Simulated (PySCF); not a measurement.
# CH3O3W: a changed input and its effect

System: CH3O3W (W(O)3(CH3)-), charge −1.
Method of the first run: RKS r2SCAN, W def2-SVP with ECP60, O def2-SVP, C def2-SVP, H def2-SVP; non-relativistic Hamiltonian with a scalar-relativistic core potential; density fitting (PySCF 2.14.0).

Text and figures count atoms from 1; the logs count them from 0 in places.

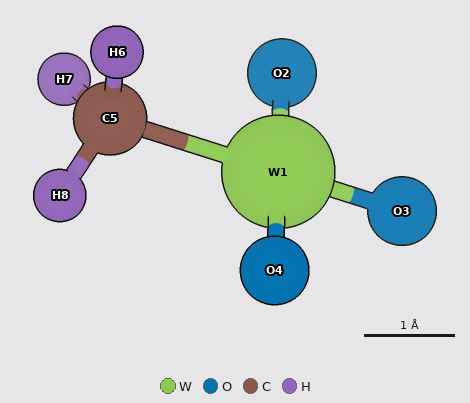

**Figure 1.** The structure (ball-and-stick view, seen at a tilt; atoms are numbered from 1 in the order of the input). Sticks mark near contacts. Bond lengths as drawn: C–H 1.09 Å, C–W 2.05 Å and O–W 1.51 Å.

### The input, the first run
```python
mol = gto.M(atom='''
W      0.00000     0.00000     0.00000
O      1.50960     0.00000     0.00000
O      0.00000     1.50960     0.00000
O     -1.50960     0.00000     0.00000
C     -0.00000    -2.05200     0.00000
H     -0.00000    -2.41530    -1.02770
H      0.89000    -2.41530     0.51380
H     -0.89000    -2.41530     0.51380''',
    basis={'W': 'def2-SVP', 'O': 'def2-SVP', 'C': 'def2-SVP', 'H': 'def2-SVP'},
    ecp={'W': 'def2-SVP'},
    charge=-1, spin=0)
mf = dft.RKS(mol, xc='R2SCAN')
mf.grids.atom_grid = (50, 194)  # f atoms: at least (60, 302), unpruned
mf = mf.density_fit()  # W def2-universal-JKFIT, O def2-universal-JKFIT, C def2-universal-JKFIT, H def2-universal-JKFIT
mf.conv_tol = 1e-08; mf.max_cycle = 55
mf.kernel(dm0)
```

The script is an equivalent of the set-up of the self-consistent field. The run itself was carried out by a driver, which started from the orbitals of the step before it where there was one and computed the further properties.

Launched with:
```bash
OMP_NUM_THREADS=2 python <driver script>
```

Hardware: 2 threads of AMD EPYC (Zen 5), 32 GiB of memory available, shared host.

### Output (the first run)
```
init E= -344.713175048359
  HOMO = 0.126297407566518  LUMO = 0.149657835364614  gap/eV = 0.63567
cycle= 1 E= -331.192419822742  delta_E= 13.5  |g|= 1.91  |ddm|= 4.99
  HOMO = -0.0261490201603429  LUMO = 0.0694681261682817  gap/eV = 2.60188
cycle= 2 E= -329.533534019987  delta_E= 1.66  |g|=  3.5  |ddm|= 4.66
  HOMO = -0.0262900133329229  LUMO = 0.0331310888215555  gap/eV = 1.61693
cycle= 3 E= -331.848420193247  delta_E= -2.31  |g|= 0.771  |ddm|= 2.55
  HOMO = 0.0581340815672057  LUMO = 0.0648048479349212  gap/eV = 0.18152
cycle= 4 E= -331.609258253537  delta_E= 0.239  |g|= 1.15  |ddm|=  3.5
  HOMO = 0.0422390880609314  LUMO = 0.0782416337942244  gap/eV = 0.97968
cycle= 5 E= -331.918463028054  delta_E= -0.309  |g|= 0.53  |ddm|=  3.6
  HOMO = 0.0438427340444447  LUMO = 0.0502071005728526  gap/eV = 0.17318
cycle= 6 E= -331.962553328151  delta_E= -0.0441  |g|= 0.273  |ddm|= 0.376
  HOMO = 0.0494444666806415  LUMO = 0.0616650669682925  gap/eV = 0.33254
cycle= 7 E= -331.70517355268  delta_E= 0.257  |g|= 0.918  |ddm|= 3.57
  HOMO = 0.0512286188142234  LUMO = 0.057353223204419  gap/eV = 0.16666
cycle= 8 E= -331.721171855965  delta_E= -0.016  |g|= 0.875  |ddm|= 0.0571
  HOMO = 0.0506391975867592  LUMO = 0.0634258166391928  gap/eV = 0.34794
cycle= 9 E= -331.705120835801  delta_E= 0.0161  |g|= 0.918  |ddm|= 0.047
  HOMO = 0.0394412408677331  LUMO = 0.055038718796734  gap/eV = 0.42443
cycle= 10 E= -331.948365463666  delta_E= -0.243  |g|= 0.352  |ddm|= 3.59
  HOMO = 0.0497378875656835  LUMO = 0.0763653065106205  gap/eV = 0.72457
...
  HOMO = 0.0600959913199119  LUMO = 0.169195512001366  gap/eV = 2.96875
cycle= 50 E= -331.646144619494  delta_E= 0.0375  |g|= 1.07  |ddm|= 0.477
  HOMO = 0.0557114761045057  LUMO = 0.160685283328789  gap/eV = 2.85648
cycle= 51 E= -331.643175914299  delta_E= 0.00297  |g|= 1.07  |ddm|= 0.308
  HOMO = 0.0771028587776179  LUMO = 0.117762918213838  gap/eV = 1.10642
cycle= 52 E= -331.811349902678  delta_E= -0.168  |g|= 0.648  |ddm|= 0.899
  HOMO = 0.0359508546825396  LUMO = 0.0936479557546619  gap/eV = 1.57002
cycle= 53 E= -331.880337547071  delta_E= -0.069  |g|= 0.71  |ddm|= 2.43
  HOMO = 0.00513599966604151  LUMO = 0.147728779760595  gap/eV = 3.88015
cycle= 54 E= -331.865034238275  delta_E= 0.0153  |g|= 0.741  |ddm|= 0.895
  HOMO = 0.00444523097839911  LUMO = 0.159033585856378  gap/eV = 4.20656
cycle= 55 E= -331.857232795269  delta_E= 0.0078  |g|= 0.757  |ddm|= 0.462
SCF not converged.
  HOMO = 0.08325546917792  LUMO = 0.134785165733707  gap/eV = 1.40219
macro= 0  E= -331.965658066829  delta_E= -0.108425  |g|= 0.17336  3 KF 18 JK
macro= 1  E= -331.978398280231  delta_E= -0.0127402  |g|= 0.13533  2 KF 8 JK
macro= 2  E= -331.978983729132  delta_E= -0.000585449  |g|= 0.0402505  2 KF 8 JK
macro= 3  E= -331.980280957522  delta_E= -0.00129723  |g|= 0.00154379  4 KF 13 JK
macro= 4  E= -331.980281739607  delta_E= -7.82085e-07  |g|= 9.74137e-05  2 KF 9 JK
macro= 5  E= -331.980281739604  delta_E= 2.6148e-12  |g|= 1.76701e-05  1 KF 2 JK
macro X = 6  E=-331.980281739604  |g|= 1.76701e-05  total 15 KF 65 JK
converged SCF energy = -331.980281739604
```

The input of the second run differs as follows (lines with − go, lines with + come):
```diff
-W      0.00000     0.00000     0.00000
-O      1.50960     0.00000     0.00000
-O      0.00000     1.50960     0.00000
-O     -1.50960     0.00000     0.00000
-C     -0.00000    -2.05200     0.00000
-H     -0.00000    -2.41530    -1.02770
-H      0.89000    -2.41530     0.51380
-H     -0.89000    -2.41530     0.51380''',
+W      0.00000     0.03813    -0.01054
+O      1.46218     0.28182    -0.95892
+O      0.00000     0.98361     1.47429
+O     -1.46218     0.28182    -0.95892
+C      0.00000    -2.03809     0.58017
+H      0.00000    -2.69276    -0.30924
+H      0.89413    -2.27751     1.18203
+H     -0.89413    -2.27751     1.18203''',
```

What does this change do to the results?

With the same method and basis, the second run lies 397.8 kcal/mol lower. The HOMO goes from 1.57 to −1.60 eV. The LUMO goes from 1.28 to 3.68 eV. Where the LUMO lies below the HOMO, the two belong to different spins, or the levels aren't filled from the bottom. On the same kind of shared host the second run took about 0.058 times as long.

### Output (the second run)
```
init E= -344.335302394534
  HOMO = 0.0380589338529169  LUMO = 0.183321459647434  gap/eV = 3.95279
cycle= 1 E= -331.685605133429  delta_E= 12.6  |g|= 2.23  |ddm|= 4.35
  HOMO = -0.136297567679193  LUMO = 0.156831687791687  gap/eV = 7.97645
cycle= 2 E= -329.024664592726  delta_E= 2.66  |g|= 3.94  |ddm|= 4.42
  HOMO = -0.056660344888081  LUMO = 0.109724590462314  gap/eV = 4.52756
cycle= 3 E= -332.540661096887  delta_E= -3.52  |g|= 0.599  |ddm|= 3.28
  HOMO = -0.0484841447200479  LUMO = 0.165268314356596  gap/eV = 5.81650
cycle= 4 E= -332.576503359816  delta_E= -0.0358  |g|= 0.382  |ddm|= 0.772
  HOMO = -0.0555018673880376  LUMO = 0.137864099857791  gap/eV = 5.26176
cycle= 5 E= -332.61327897496  delta_E= -0.0368  |g|= 0.0605  |ddm|= 0.406
  HOMO = -0.059905519061902  LUMO = 0.132831080180591  gap/eV = 5.24463
cycle= 6 E= -332.613915458934  delta_E= -0.000636  |g|= 0.0332  |ddm|= 0.0732
  HOMO = -0.0590863030010605  LUMO = 0.134229384365217  gap/eV = 5.26039
cycle= 7 E= -332.614018464504  delta_E= -0.000103  |g|= 0.026  |ddm|= 0.0373
  HOMO = -0.0585778278128959  LUMO = 0.135574084211117  gap/eV = 5.28314
cycle= 8 E= -332.61416223381  delta_E= -0.000144  |g|= 0.00228  |ddm|= 0.0209
  HOMO = -0.0588111022274841  LUMO = 0.135370837649637  gap/eV = 5.28396
cycle= 9 E= -332.614163800448  delta_E= -1.57e-06  |g|= 0.000324  |ddm|= 0.00318
  HOMO = -0.0588116818997075  LUMO = 0.135366319631457  gap/eV = 5.28385
cycle= 10 E= -332.614163819713  delta_E= -1.93e-08  |g|= 0.000108  |ddm|= 0.000257
  HOMO = -0.0588095251879766  LUMO = 0.135363589506385  gap/eV = 5.28372
cycle= 11 E= -332.614163822154  delta_E= -2.44e-09  |g|= 9.1e-06  |ddm|= 7.83e-05
  HOMO = -0.058808916592747  LUMO = 0.135362144115222  gap/eV = 5.28366
Extra cycle  E= -332.614163821969  delta_E= 1.85e-10  |g|= 3.2e-05  |ddm|= 2.88e-05
converged SCF energy = -332.614163821969
```

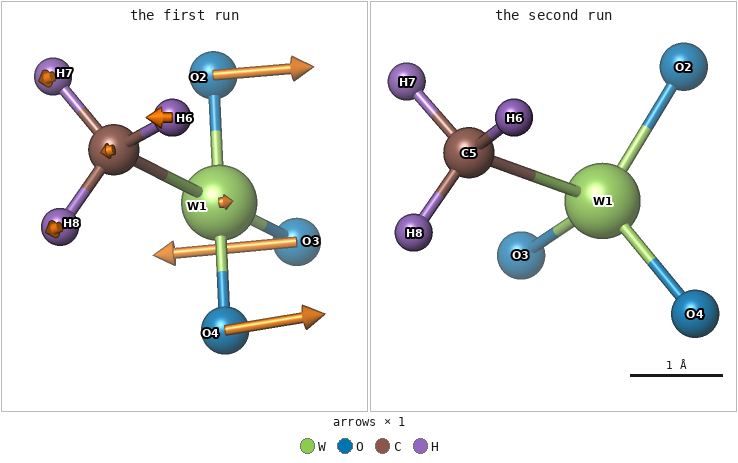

**Figure 2.** The two input geometries at one scale (ball-and-stick view, seen at a tilt). The orange arrows on the first give the shifts of the atoms after the best rigid fit, at true length. The largest move after the best rigid fit is that of O3, 1.61 Å. Largest moves by element: O 1.61 Å, H 0.30 Å, C 0.17 Å, W 0.16 Å. Among the contacts that change: W1–O2 1.510 → 1.760 Å, W1–C5 2.052 → 2.159 Å, C5–H6 1.090 → 1.104 Å.

### The two runs side by side

```tsv
quantity	the first run	the second run
outcome	converged	converged
total energy (hartree)	−331.980282	−332.614164
HOMO (eV)	1.57	−1.60
LUMO (eV)	1.28	3.68
basis functions	103	103
wall time (shared host)	50 s	2.9 s
```

For the first run: The highest filled orbital lies above zero: either the extra electron isn't bound at this level, or the self-interaction error of the functional lifts the level.
